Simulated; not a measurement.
WCl$_{2}$F$_{4}$: molecular dynamics

WCl$_{2}$F$_{4}$, computed with RKS PBE0-D4/def2-SVP.

One setting was made poor on purpose. It belongs to a series of runs on one base structure; here: dynamics from the start. Figures and captions count atoms from 1; the log counts them from 0 in places.

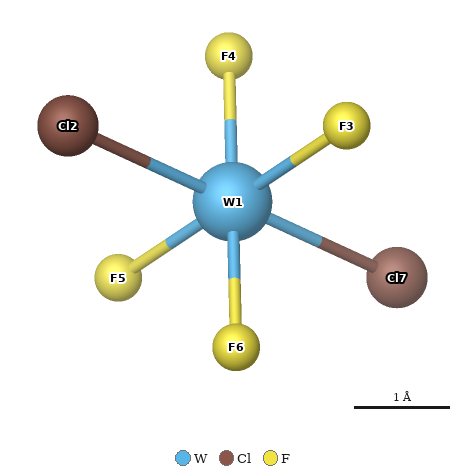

The input geometry (ball-and-stick view, seen at a tilt; atoms are numbered from 1 in the order of the input). Sticks mark near contacts. Bond lengths as drawn: Cl–W 2.28 Å and F–W 1.85 Å.

Input:
```yaml
crystal:
  periodic: [false, false, false]
  atoms:
    - { symbol: W, position_ang: [0.0, 0.0, 0.0] }
    - { symbol: Cl, position_ang: [0.0, 0.0, 2.282723] }
    - { symbol: F, position_ang: [1.845531, 0.0, 0.0] }
    - { symbol: F, position_ang: [0.0, 1.845531, 0.0] }
    - { symbol: F, position_ang: [-1.845531, 0.0, 0.0] }
    - { symbol: F, position_ang: [0.0, -1.845531, 0.0] }
    - { symbol: Cl, position_ang: [0.0, 0.0, -2.282723] }
basis:
  gaussian: { orbitals: def2-SVP }
hamiltonian:
  xc: pbe0
  dispersion: d4
md:
  timestep: 8.0
  n_steps: 40
  ensemble: nvt_langevin
  temperature: 1000.0
  initial_velocities: maxwell_boltzmann
  seed: 996708
  friction: 0.02
```

Launched with:
```bash
dft run input.yaml --threads 2 --pin off --max-ram 3072MiB --backend cpu --events-out ev --progress --plain --runs-dir out
```

Output:
```
Engine: dft, aarch64-unknown-linux-gnu
Functional definition: PBE0
  parameter a = 0.25
  parameter kappa = 0.804
  parameter beta = 0.06672455060314922
  exchange = (1 - a)*pbe_x(kappa = kappa, mu = beta*pi^2/3) + a*exact_x
  correlation = pbe_c(beta = beta)
1256 factors; integrals over basis functions are off by at most 1.9e-4 eV
mean field evaluation 1: about -37699.4442 eV, gradient 7.5e1 eV
mean field evaluation 2: about -37608.1263 eV, gradient 2.4e2 eV
mean field evaluation 4: about -37710.0741 eV, gradient 3.9e0 eV
mean field evaluation 8: about -37710.2239 eV, gradient 4.9e-2 eV
mean field evaluation 16: about -37710.2239 eV, gradient 4.7e-5 eV
mean field -37710.22394106 eV, -1385.8251689261 hartree, gradient 4.7e-5 eV, S^2 0.000000; 0 other end points of the search recorded, 0 dependent functions left out
the calculation of the forces begins
reference -37710.22399476 eV, -1385.8251708994 hartree; 42, 42 occupied and 82, 82 virtual orbitals, 1256 factors
md step     0: t =     0.00 fs  T =   857.1 K  F+E_penalty+E_count = -37710.43394105 eV  E_kin = 0.775560 eV  (31 SCF iters)
these checks for a lower state are left out or cut short: starts, cluster_reference, orbital_swaps, neighbouring_geometries, increment
1256 factors; integrals over basis functions are off by at most 2.7e-4 eV
mean field -37710.02657485 eV, -1385.8179158518 hartree, gradient 1.8e-5 eV, S^2 0.000000; 0 other end points of the search recorded, 0 dependent functions left out
[... from here on the field's lines of each further geometry are left out, up to the last ...]
md step     1: t =     8.00 fs  T =   850.8 K  F+E_penalty+E_count = -37710.23773289 eV  E_kin = 0.769781 eV  (40 SCF iters, 25 dispersion substeps)
md step     2: t =    16.00 fs  T =   719.3 K  F+E_penalty+E_count = -37710.12280695 eV  E_kin = 0.650875 eV  (41 SCF iters, 25 dispersion substeps)
md step     3: t =    24.00 fs  T =   819.6 K  F+E_penalty+E_count = -37709.90294086 eV  E_kin = 0.741554 eV  (41 SCF iters, 25 dispersion substeps)
md step     4: t =    32.00 fs  T =   859.0 K  F+E_penalty+E_count = -37709.75297519 eV  E_kin = 0.777240 eV  (36 SCF iters, 25 dispersion substeps)
md step     5: t =    40.00 fs  T =   968.3 K  F+E_penalty+E_count = -37709.85462834 eV  E_kin = 0.876174 eV  (36 SCF iters, 25 dispersion substeps)
md step     6: t =    48.00 fs  T =   636.1 K  F+E_penalty+E_count = -37709.84264389 eV  E_kin = 0.575539 eV  (41 SCF iters, 25 dispersion substeps)
md step     7: t =    56.00 fs  T =   593.2 K  F+E_penalty+E_count = -37709.77435683 eV  E_kin = 0.536739 eV  (42 SCF iters, 25 dispersion substeps)
md step     8: t =    64.00 fs  T =   563.3 K  F+E_penalty+E_count = -37709.97783935 eV  E_kin = 0.509710 eV  (40 SCF iters, 25 dispersion substeps)
md step     9: t =    72.00 fs  T =   848.4 K  F+E_penalty+E_count = -37709.99010175 eV  E_kin = 0.767690 eV  (40 SCF iters, 25 dispersion substeps)
md step    10: t =    80.00 fs  T =   946.5 K  F+E_penalty+E_count = -37709.98449674 eV  E_kin = 0.856380 eV  (40 SCF iters, 25 dispersion substeps)
md step    11: t =    88.00 fs  T =   998.5 K  F+E_penalty+E_count = -37710.05853647 eV  E_kin = 0.903495 eV  (40 SCF iters, 25 dispersion substeps)
md step    12: t =    96.00 fs  T =   897.0 K  F+E_penalty+E_count = -37710.02997885 eV  E_kin = 0.811607 eV  (40 SCF iters, 25 dispersion substeps)
md step    13: t =   104.00 fs  T =   768.0 K  F+E_penalty+E_count = -37709.86360124 eV  E_kin = 0.694935 eV  (42 SCF iters, 25 dispersion substeps)
md step    14: t =   112.00 fs  T =  1064.9 K  F+E_penalty+E_count = -37709.81171939 eV  E_kin = 0.963562 eV  (42 SCF iters, 25 dispersion substeps)
md step    15: t =   120.00 fs  T =  1359.5 K  F+E_penalty+E_count = -37709.78671838 eV  E_kin = 1.230098 eV  (34 SCF iters, 25 dispersion substeps)
md step    16: t =   128.00 fs  T =  1443.9 K  F+E_penalty+E_count = -37709.86029898 eV  E_kin = 1.306434 eV  (41 SCF iters, 27 dispersion substeps)
md step    17: t =   136.00 fs  T =  1114.0 K  F+E_penalty+E_count = -37709.79054941 eV  E_kin = 1.007970 eV  (40 SCF iters, 27 dispersion substeps)
md step    18: t =   144.00 fs  T =  1109.7 K  F+E_penalty+E_count = -37709.90168907 eV  E_kin = 1.004035 eV  (41 SCF iters, 27 dispersion substeps)
md step    19: t =   152.00 fs  T =   848.5 K  F+E_penalty+E_count = -37709.99883105 eV  E_kin = 0.767764 eV  (41 SCF iters, 27 dispersion substeps)
md step    20: t =   160.00 fs  T =   704.8 K  F+E_penalty+E_count = -37709.88738476 eV  E_kin = 0.637676 eV  (40 SCF iters, 27 dispersion substeps)
md step    21: t =   168.00 fs  T =   478.6 K  F+E_penalty+E_count = -37709.91816162 eV  E_kin = 0.433019 eV  (35 SCF iters, 27 dispersion substeps)
md step    22: t =   176.00 fs  T =   913.8 K  F+E_penalty+E_count = -37710.08951496 eV  E_kin = 0.826823 eV  (40 SCF iters, 27 dispersion substeps)
md step    23: t =   184.00 fs  T =   927.8 K  F+E_penalty+E_count = -37709.96956153 eV  E_kin = 0.839496 eV  (40 SCF iters, 27 dispersion substeps)
md step    24: t =   192.00 fs  T =  1076.1 K  F+E_penalty+E_count = -37710.03202833 eV  E_kin = 0.973654 eV  (40 SCF iters, 27 dispersion substeps)
md step    25: t =   200.00 fs  T =   692.4 K  F+E_penalty+E_count = -37709.81850095 eV  E_kin = 0.626542 eV  (42 SCF iters, 27 dispersion substeps)
md step    26: t =   208.00 fs  T =   698.7 K  F+E_penalty+E_count = -37709.61264370 eV  E_kin = 0.632219 eV  (36 SCF iters, 27 dispersion substeps)
md step    27: t =   216.00 fs  T =   734.9 K  F+E_penalty+E_count = -37709.75898935 eV  E_kin = 0.664919 eV  (37 SCF iters, 27 dispersion substeps)
md step    28: t =   224.00 fs  T =  1035.9 K  F+E_penalty+E_count = -37709.93826388 eV  E_kin = 0.937294 eV  (42 SCF iters, 27 dispersion substeps)
md step    29: t =   232.00 fs  T =  1115.4 K  F+E_penalty+E_count = -37710.02783488 eV  E_kin = 1.009207 eV  (41 SCF iters, 27 dispersion substeps)
md step    30: t =   240.00 fs  T =  1008.9 K  F+E_penalty+E_count = -37710.13561444 eV  E_kin = 0.912881 eV  (41 SCF iters, 27 dispersion substeps)
md step    31: t =   248.00 fs  T =   932.3 K  F+E_penalty+E_count = -37710.12875826 eV  E_kin = 0.843557 eV  (41 SCF iters, 27 dispersion substeps)
md step    32: t =   256.00 fs  T =   571.6 K  F+E_penalty+E_count = -37709.95666288 eV  E_kin = 0.517191 eV  (41 SCF iters, 27 dispersion substeps)
md step    33: t =   264.00 fs  T =   808.5 K  F+E_penalty+E_count = -37709.93947551 eV  E_kin = 0.731549 eV  (34 SCF iters, 27 dispersion substeps)
md step    34: t =   272.00 fs  T =   826.1 K  F+E_penalty+E_count = -37710.00665044 eV  E_kin = 0.747440 eV  (40 SCF iters, 27 dispersion substeps)
md step    35: t =   280.00 fs  T =   992.6 K  F+E_penalty+E_count = -37710.00264816 eV  E_kin = 0.898149 eV  (40 SCF iters, 27 dispersion substeps)
md step    36: t =   288.00 fs  T =   708.6 K  F+E_penalty+E_count = -37709.89817594 eV  E_kin = 0.641174 eV  (41 SCF iters, 27 dispersion substeps)
md step    37: t =   296.00 fs  T =   597.2 K  F+E_penalty+E_count = -37709.85654570 eV  E_kin = 0.540346 eV  (42 SCF iters, 27 dispersion substeps)
md step    38: t =   304.00 fs  T =   405.6 K  F+E_penalty+E_count = -37709.74032381 eV  E_kin = 0.366973 eV  (41 SCF iters, 27 dispersion substeps)
md step    39: t =   312.00 fs  T =   550.7 K  F+E_penalty+E_count = -37709.81537774 eV  E_kin = 0.498248 eV  (36 SCF iters, 27 dispersion substeps)
the calculation of the forces begins
reference -37709.81480230 eV, -1385.8101333540 hartree; 42, 42 occupied and 82, 82 virtual orbitals, 1256 factors
1256 factors; integrals over basis functions are off by at most 1.9e-4 eV
mean field evaluation 384: about -37709.8147 eV, gradient 1.4e-1 eV
mean field -37709.81474918 eV, -1385.8101314018 hartree, gradient 2.1e-5 eV, S^2 0.000000; 1 other end points of the search recorded, 0 dependent functions left out
the calculation of the forces begins
reference -37709.81480230 eV, -1385.8101333540 hartree; 42, 42 occupied and 82, 82 virtual orbitals, 1256 factors
md step    40: t =   320.00 fs  T =  1353.7 K  F+E_penalty+E_count = -37710.02315802 eV  E_kin = 1.224864 eV  (33 SCF iters, 27 dispersion substeps)
```

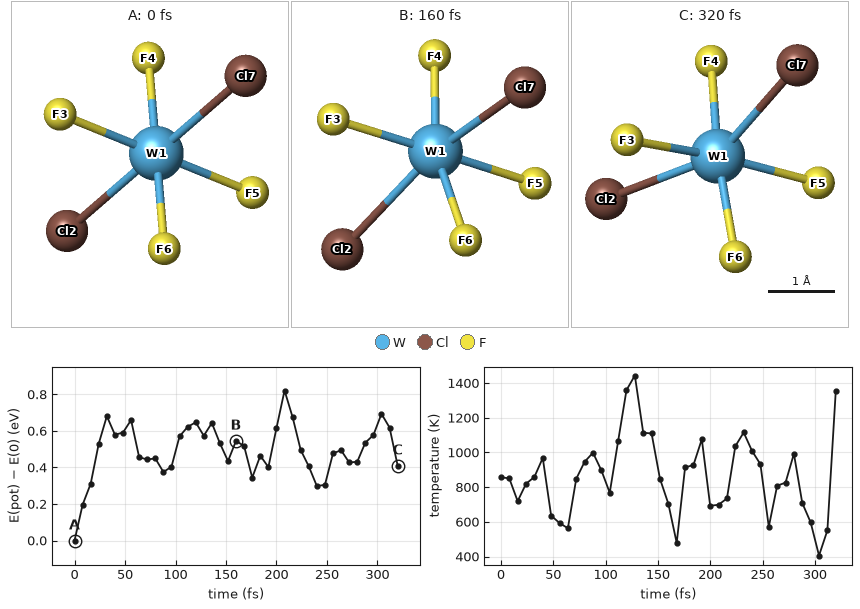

Frames of the molecular dynamics (ball-and-stick, seen at a tilt) above the curves, on which the letters mark them. The trajectory kept here has 41 frames over 320 fs. The temperature starts at 857 K, ranges from 406 to 1444 K and averages 816 K over the second half. The potential energy ends 0.411 eV above its first value. After an unweighted best fit of the last frame on the first, the root-mean-square displacement is 0.27 Å, and Cl2 has moved furthest (0.46 Å).

```
Total energy: -37710.02321114 eV, -1385.8177922377 hartree
Atom 0 at    -0.020336    -0.440813    -0.056721 Å, force     0.500500     0.954144     0.564660 eV/Å
Atom 1 at     0.848965    -0.433776     2.120033 Å, force    -0.705677    -0.687741    -0.509879 eV/Å
Atom 2 at     1.684522    -0.949497    -0.517701 Å, force     0.438041     0.247173    -0.336379 eV/Å
Atom 3 at     0.117161     1.378152     0.303207 Å, force     0.137883     0.112373    -0.525117 eV/Å
Atom 4 at    -1.827440    -0.174803     0.206725 Å, force    -0.010766    -0.635209     0.314784 eV/Å
Atom 5 at    -0.388669    -2.233808    -0.319299 Å, force    -0.482780     0.178258     0.422771 eV/Å
Atom 6 at    -0.279310     0.204287    -2.230533 Å, force     0.122799    -0.168997     0.069161 eV/Å
Dipole moment:    -0.015883    -0.037180    -0.053728 e Å
```

Trajectory as extended XYZ (Å, eV, eV/Å), 15 of the 41 frames kept, from step=0 to step=40:
```
7
Properties=species:S:1:pos:R:3:forces:R:3 step=0 time_fs=0.0 energy=-37710.43394 temperature=857.1
W     0.0000    0.0000    0.0000    0.0000   0.0000   0.0000
Cl    0.0000    0.0000    2.2827    0.0000   0.0000   0.0006
F     1.8455    0.0000    0.0000    0.0029   0.0000   0.0000
F     0.0000    1.8455    0.0000    0.0000   0.0029   0.0000
F    -1.8455    0.0000    0.0000   -0.0029   0.0000   0.0000
F     0.0000   -1.8455    0.0000    0.0000  -0.0029   0.0000
Cl    0.0000    0.0000   -2.2827    0.0000   0.0000  -0.0006
7
Properties=species:S:1:pos:R:3:forces:R:3 step=3 time_fs=24.0 energy=-37709.90294 temperature=819.6
W     0.0287   -0.0231    0.0491   -1.0732  -0.4913  -1.5454
Cl    0.1180   -0.0956    2.2802   -0.6884  -0.1392   0.9813
F     1.8317    0.1666    0.1759    1.1507  -0.1741  -0.5617
F     0.0287    1.8181   -0.1381    0.0619   0.1743   0.8507
F    -1.8189    0.1260   -0.0838   -0.0141  -0.4077   1.2191
F     0.1328   -1.8993   -0.2229   -0.0989   1.4776   0.5815
Cl   -0.1466    0.1159   -2.1819    0.6619  -0.4394  -1.5254
7
Properties=species:S:1:pos:R:3:forces:R:3 step=6 time_fs=48.0 energy=-37709.84264 temperature=636.1
W     0.0906   -0.0632    0.0700   -0.1995   4.2927  -1.3207
Cl    0.0058   -0.2937    2.3386   -0.2537  -0.1998  -0.3697
F     1.9165    0.2830    0.2075   -0.5448  -0.9699  -0.3256
F     0.1532    1.8461    0.0444   -0.1948  -1.3709   0.5030
F    -1.7434    0.2626    0.0135    0.3793  -0.7631   0.9384
F     0.2345   -1.8331   -0.3516    0.1137  -0.4314   0.2287
Cl   -0.2132    0.2895   -2.2307    0.6998  -0.5574   0.3459
7
Properties=species:S:1:pos:R:3:forces:R:3 step=9 time_fs=72.0 energy=-37709.99010 temperature=848.4
W     0.1054   -0.0213    0.0489   -0.3619  -2.9788   0.7177
Cl   -0.0559   -0.5237    2.3667    0.0574   0.2342  -1.3501
F     1.9207    0.2162    0.3103   -0.1171  -0.6886  -0.3542
F     0.1911    1.7725    0.1301   -0.1462   1.7429   0.2072
F    -1.7274    0.2404    0.1596    0.2780  -0.3941   0.1623
F     0.2430   -1.9116   -0.3352   -0.0494   2.1971   0.6031
Cl   -0.1503    0.1781   -2.2084    0.3392  -0.1127   0.0140
7
Properties=species:S:1:pos:R:3:forces:R:3 step=11 time_fs=88.0 energy=-37710.05854 temperature=998.5
W     0.0956   -0.0343    0.0367    2.9819   0.4464   1.7219
Cl   -0.0001   -0.6686    2.3140    0.3759   0.3356  -0.7769
F     1.9577    0.1357    0.2574   -1.2717  -0.2103  -0.2373
F     0.1175    1.8494    0.1240    0.2035  -1.0628   0.0397
F    -1.6518    0.1910    0.3268   -2.1019  -0.0268  -0.3053
F     0.1838   -1.8614   -0.3128   -0.0965   0.3530   0.1392
Cl    0.0231    0.1014   -2.2001   -0.0912   0.1649  -0.5813
7
Properties=species:S:1:pos:R:3:forces:R:3 step=14 time_fs=112.0 energy=-37709.81172 temperature=1064.9
W     0.1504   -0.0640    0.0260   -3.4381  -0.6012  -0.1387
Cl    0.1647   -0.7893    2.2326    0.6524   0.5477  -0.5840
F     1.9497    0.1133   -0.1439    0.7337   0.2864   0.8279
F    -0.0646    1.7729    0.0331    0.6651  -0.2056   0.3068
F    -1.7567    0.0564    0.4056    2.2112  -0.5195  -1.1102
F     0.2253   -1.8769   -0.3984   -0.2825   0.3925   0.2729
Cl    0.1058    0.0726   -2.2910   -0.5417   0.0997   0.4252
7
Properties=species:S:1:pos:R:3:forces:R:3 step=17 time_fs=136.0 energy=-37709.79055 temperature=1114.0
W     0.1788   -0.1007   -0.0150    1.7225   2.7188  -2.1757
Cl    0.5053   -0.8959    2.0257    0.4401   0.0385   1.4056
F     2.0042    0.1950   -0.3174   -0.6080   0.1846   0.7410
F    -0.2226    1.7870    0.0381    1.2337  -1.7495   0.4605
F    -1.5829   -0.1421    0.2539   -2.4490  -0.5829   0.3998
F     0.2566   -1.8589   -0.5225   -0.0521  -0.9071   0.1164
Cl   -0.0605    0.0915   -2.2527   -0.2872   0.2978  -0.9476
7
Properties=species:S:1:pos:R:3:forces:R:3 step=20 time_fs=160.0 energy=-37709.88739 temperature=704.8
W     0.2036   -0.1079   -0.0702   -0.9759  -4.2195  -0.5766
Cl    0.8067   -0.9432    2.0174   -0.7184   0.3245  -0.4400
F     2.0195    0.1477   -0.2021    0.1434   0.3396  -0.5275
F    -0.0808    1.6308    0.1780   -0.1242   2.2569   0.4644
F    -1.6486   -0.3000    0.2056    1.0799   0.0735   0.4689
F     0.1964   -1.8726   -0.7263    0.3889   0.0643   1.2709
Cl   -0.2014    0.0702   -2.2941    0.2063   1.1606  -0.6601
7
Properties=species:S:1:pos:R:3:forces:R:3 step=23 time_fs=184.0 energy=-37709.96956 temperature=927.8
W     0.2057   -0.1808   -0.1098    2.2158   2.0983  -1.3256
Cl    0.7069   -0.9221    1.9524    0.2860  -0.2070   0.6265
F     1.9802    0.2002   -0.3460    0.6760   0.0824  -0.2391
F    -0.0081    1.6037    0.4053    0.1849  -0.3315  -0.4384
F    -1.4950   -0.2812    0.3109   -3.7882  -0.2035   0.6963
F     0.1701   -1.9009   -0.6396    0.3156  -2.1638  -0.0179
Cl   -0.2079    0.0331   -2.4143    0.1100   0.7252   0.6982
7
Properties=species:S:1:pos:R:3:forces:R:3 step=26 time_fs=208.0 energy=-37709.61264 temperature=698.7
W     0.1846   -0.2402   -0.1615   -2.2702  -2.8988   0.6307
Cl    0.6434   -0.9766    2.1083    0.0352   0.7650  -1.9466
F     1.9550    0.0809   -0.5510   -0.2511  -0.3874   0.3440
F     0.1077    1.5106    0.3709    0.0624   0.0383  -0.2005
F    -1.6536   -0.2288    0.4143    2.1138  -0.0587  -1.2993
F     0.0837   -2.1584   -0.4794    0.2403   2.7911   0.1701
Cl   -0.2135    0.0764   -2.5406    0.0695  -0.2495   2.3016
7
Properties=species:S:1:pos:R:3:forces:R:3 step=29 time_fs=232.0 energy=-37710.02784 temperature=1115.4
W     0.1430   -0.3585   -0.2046    0.1499   1.5998   1.6128
Cl    0.7068   -0.9220    2.0977   -0.2217   0.4175  -1.7315
F     1.9083   -0.1536   -0.5280    1.4147  -0.2741  -0.1635
F     0.1337    1.4690    0.2246   -0.0509  -0.8737  -0.2993
F    -1.5838   -0.2728    0.3025   -1.5924   0.3448   0.2210
F    -0.1874   -2.1268   -0.4338    0.3398  -1.0653  -0.4128
Cl   -0.2173    0.0115   -2.4624   -0.0394  -0.1490   0.7734
7
Properties=species:S:1:pos:R:3:forces:R:3 step=31 time_fs=248.0 energy=-37710.12876 temperature=932.3
W     0.1345   -0.3849   -0.1710   -2.1360   0.1430   0.3177
Cl    0.8130   -0.8214    1.9743   -0.2171   0.0620  -0.3136
F     1.9603   -0.3124   -0.5694   -0.7125  -0.2091   0.0592
F     0.0092    1.4536    0.1337    0.1919  -0.9905  -0.0479
F    -1.7379   -0.3553    0.2369    1.7143   0.5281  -0.1448
F    -0.3581   -2.1714   -0.4102    1.0754   0.5467  -0.0392
Cl   -0.2213   -0.0340   -2.4007    0.0839  -0.0802   0.1686
7
Properties=species:S:1:pos:R:3:forces:R:3 step=34 time_fs=272.0 energy=-37710.00665 temperature=826.1
W     0.0679   -0.3969   -0.0892   -0.1218  -0.8267  -3.8602
Cl    0.8235   -0.6774    1.9330    0.3044  -0.1009   1.9566
F     1.8601   -0.5925   -0.6076   -0.6200   0.0277   0.0175
F    -0.0344    1.4368    0.0691    0.3253  -0.0215   0.4692
F    -1.7360   -0.3605    0.1292   -1.0466   0.4012   0.6323
F    -0.3719   -2.2190   -0.2970    0.9344   0.8869   0.0601
Cl   -0.2708    0.0226   -2.3912    0.2244  -0.3666   0.7244
7
Properties=species:S:1:pos:R:3:forces:R:3 step=37 time_fs=296.0 energy=-37709.85655 temperature=597.2
W     0.0212   -0.4277   -0.0621    0.1396   2.1586  -2.2779
Cl    0.8611   -0.5738    1.9964   -0.1401  -0.0376   0.8326
F     1.7136   -0.9995   -0.5956    0.0969   1.0389  -0.1756
F     0.0087    1.4566    0.2043    0.6275  -1.3010  -0.1708
F    -1.7993   -0.1957    0.1951    0.3054  -0.9640   0.2158
F    -0.2371   -2.2230   -0.2922   -1.3172  -0.4739   0.3206
Cl   -0.2821    0.1446   -2.3590    0.2878  -0.4210   1.2554
7
Properties=species:S:1:pos:R:3:forces:R:3 step=40 time_fs=320.0 energy=-37710.02316 temperature=1353.7
W    -0.0203   -0.4408   -0.0567    0.5005   0.9541   0.5647
Cl    0.8490   -0.4338    2.1200   -0.7057  -0.6877  -0.5099
F     1.6845   -0.9495   -0.5177    0.4380   0.2472  -0.3364
F     0.1172    1.3782    0.3032    0.1379   0.1124  -0.5251
F    -1.8274   -0.1748    0.2067   -0.0108  -0.6352   0.3148
F    -0.3887   -2.2338   -0.3193   -0.4828   0.1783   0.4228
Cl   -0.2793    0.2043   -2.2305    0.1228  -0.1690   0.0692
```

Key numbers:

```tsv
quantity	value
outcome	finished
mean temperature over the second half	816 K
trajectory	40 steps, 320 fs
ensemble	nvt_langevin
temperature in the input	1000.0 K
time step	8.0 fs
potential energy (last step)	−37710.0232 eV
mean-field energy (last step)	−37709.8148 eV
largest force (length of the vector) (last step)	1.216 eV/Å
hardware	2 threads of Arm Neoverse V1, 24 GiB of memory available, shared host
wall time	4.1 min (CPU time 8 min)
peak memory	0.34 GiB
```

Remarks:

A deliberately poor setting: time step. So short a trajectory is not equilibrated. The logged temperature at the start can lie below the typed one, since it is counted over all degrees of freedom.
